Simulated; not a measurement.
**KC100 (slab): density, localisation and related maps**

KC100 (slab), 101 atoms, a = 12.30 Å, b = 12.30 Å, c = 23.35 Å, α = 90.00°, β = 90.00°, γ = 120.00°.

Computed without spin polarisation.

The calculation used DFT PBE+D3(BJ), scalar-relativistic, plane waves, PAW.

In a PAW calculation such maps are meaningful between the atoms, not at the nuclei.

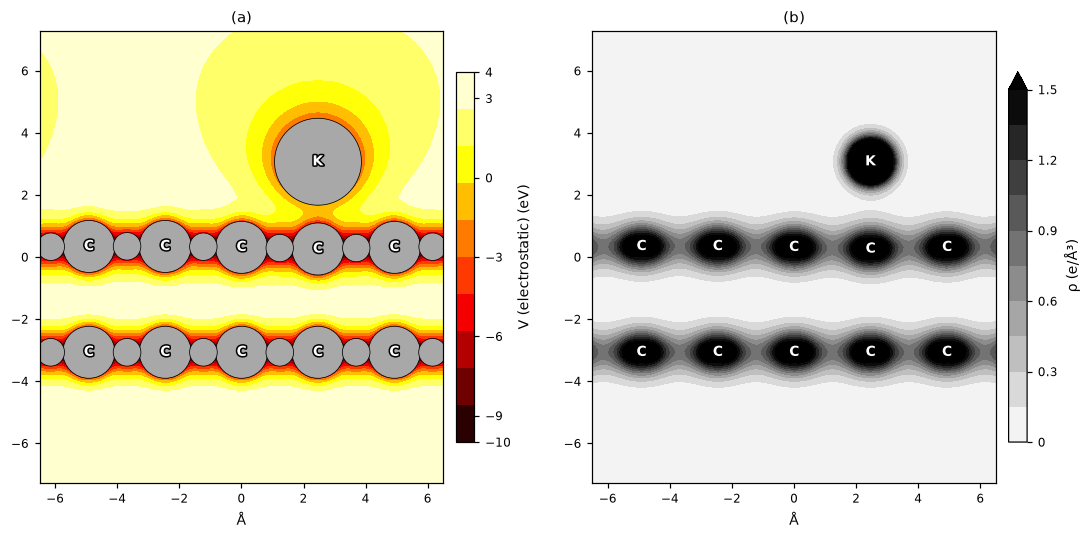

Figure 1. (a) electrostatic potential (local pseudopotential plus Hartree) felt by an electron; (b) valence pseudo-density on the (11̄0) plane of the calculation cell, a cut from vacuum to vacuum. Grey discs cover the atomic cores in the potential map.

> Interpret the plot.

- Atoms in the plane: C and K.
- Atoms just off the plane (C, 0.7 Å away) can leave unmarked features too.
- K–C (2.81 Å): ρ at the midpoint is about 0.12 e/Å³.
- The density dies away to nearly zero in the vacuum.

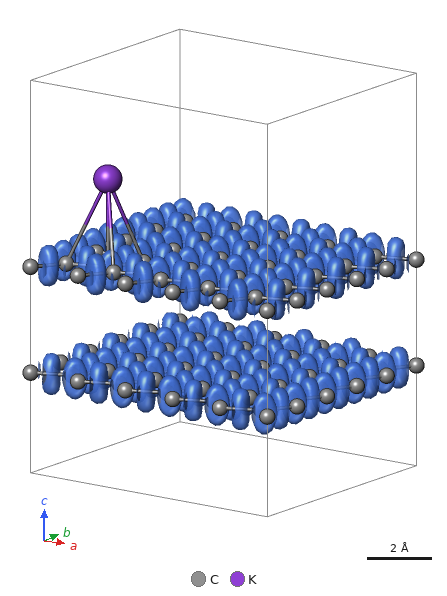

Figure 2. Isosurface of the electron localisation function at 0.8 (blue), seen slightly off an axis. Only the valence region is drawn (cores and ρ < 0.01 e/Å³ removed). Sticks mark near contacts.

> Describe the localisation domains.

The surface consists of 150 regions between bonded C–C atoms, counted in one cell of 101 atoms. Counts are for one cell; the picture repeats the cell along the surface.


C–C (1.42 Å): the ELF peaks at about 0.95 between the atoms. K–C (2.81 Å): the ELF peaks at about 0.65 in the valence shell of C, 0.8 Å from its nucleus, and drops to about 0.05 between the two atoms; no shared electron pair shows on this line.

> Does the calculation make it a metal, or give it a gap?

It is metallic or semimetallic at this level of theory: no gap opens.

The PBE+D3(BJ) relaxation behind this (101 atoms in its input) took 8.6 min on 8 threads of Intel Xeon at 2.5 GHz (Skylake/Cascade Lake), with a peak memory of 12 GiB. Command: `dft run input.yaml --threads 8 --pin off --max-ram 14336MiB --backend cpu --events-out ev --progress --plain --runs-dir out`. The host was shared, so the time is rough. The program was a development build.
